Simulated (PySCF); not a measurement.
## Electronic structure of C5H5N (SMILES c1ccncc1) in real space

```xyz
11

C     0.1235    0.9078    0.7945
C     1.1894    0.3865    0.0798
C     0.9610   -0.7074   -0.7424
N    -0.2265   -1.2861   -0.8845
C    -1.2404   -0.7764   -0.1935
C    -1.1200    0.3137    0.6561
H     0.2598    1.7616    1.4486
H     2.1812    0.8158    0.1547
H     1.7758   -1.1401   -1.3166
H    -2.2023   -1.2647   -0.3244
H    -1.9841    0.6849    1.1938
```

Geometry: PBE0-D3(BJ)/def2-TZVP.

Level of theory: PBE0/aug-cc-pVTZ, SCF density, gas phase (PySCF 2.14.0).

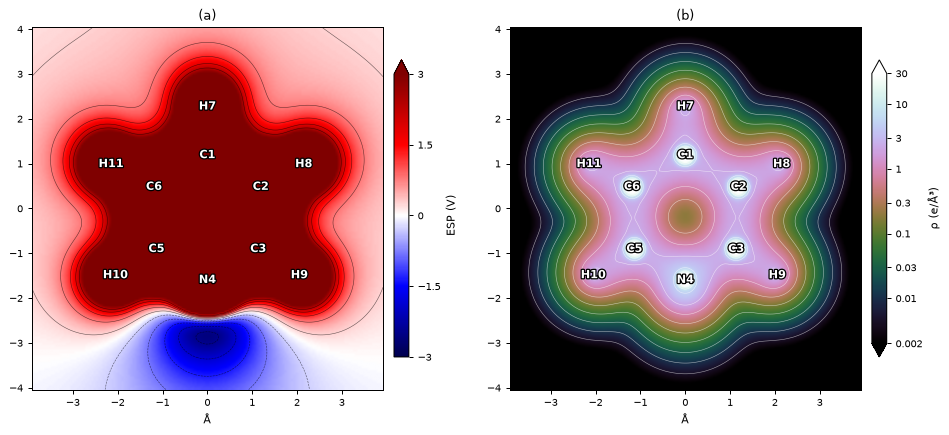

Figure 1. (a) electrostatic potential; (b) electron density on the molecular plane.

Interpret the plot.

Answer. Atoms in the plane: C, N and H. C–N (1.33 Å): ρ at the midpoint is about 2.6 e/Å³. C–C (1.39 Å): ρ at the midpoint is about 2.2 e/Å³. C–H (1.08 Å): ρ at the midpoint is about 2.1 e/Å³. In this plane, outside the dense part of the molecule, the potential is most negative (−2.6 V) near N4.

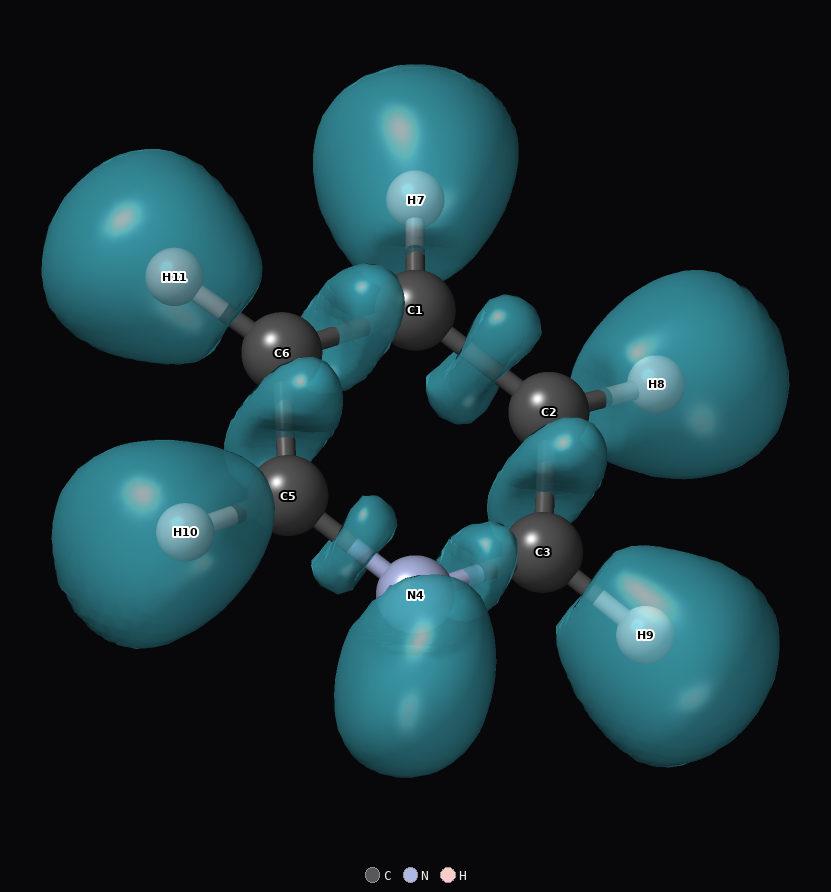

Figure 2. Isosurface of the electron localisation function at 0.8 (cyan), seen at a tilt. Core shells and regions of very low density are left out.

What do the ELF domains correspond to?

Answer. The surface consists of four regions between bonded C–C atoms (shared pairs), two regions between bonded C–N atoms (shared pairs), five regions around hydrogen nuclei and one lobe on N, pointing away from the bonds (lone pairs). Profiles from the grid: C–N (1.33 Å): the ELF peaks at about 0.90 between the atoms, as expected for localised, covalent bonding. C–C (1.39 Å): the ELF peaks at about 0.95 between the atoms (localised, covalent bonding).

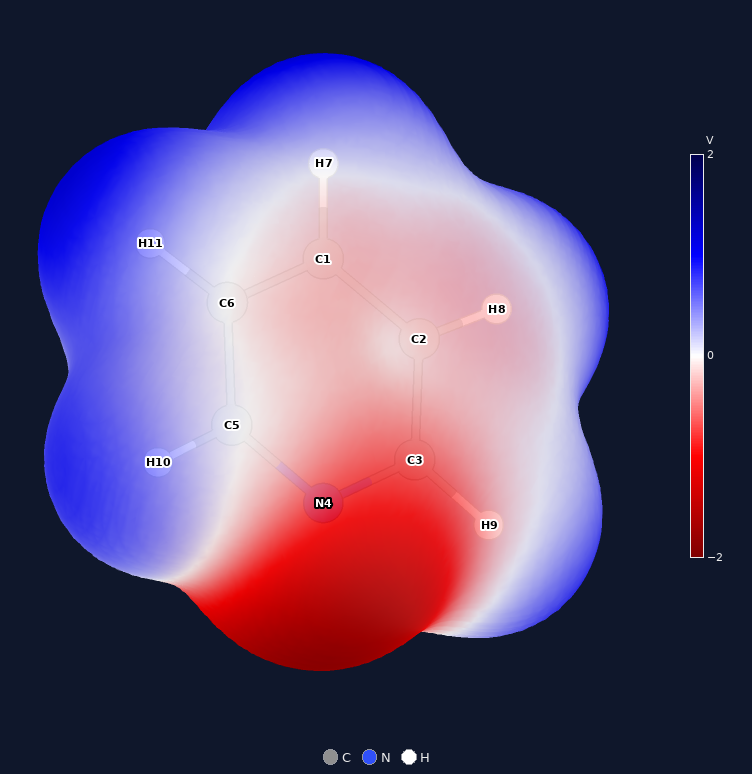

Figure 3. The electrostatic potential painted on the density surface at 0.002 e/bohr³, seen at a tilt; red is negative and blue positive.

Where is the surface potential most negative and most positive?

Answer. The most negative region (about −1.8 V) lies over N4, the most positive (about +1.2 V) over H7 and H11. N4 is a likely acceptor of a hydrogen bond.

The TDDFT PBE0/aug-cc-pVTZ run behind this (11 atoms in its input) took 30 s of wall time on 2 threads of Intel Xeon 6975P-C, with a peak memory of 1.7 GiB. The host was shared with other jobs, which can slow a run.
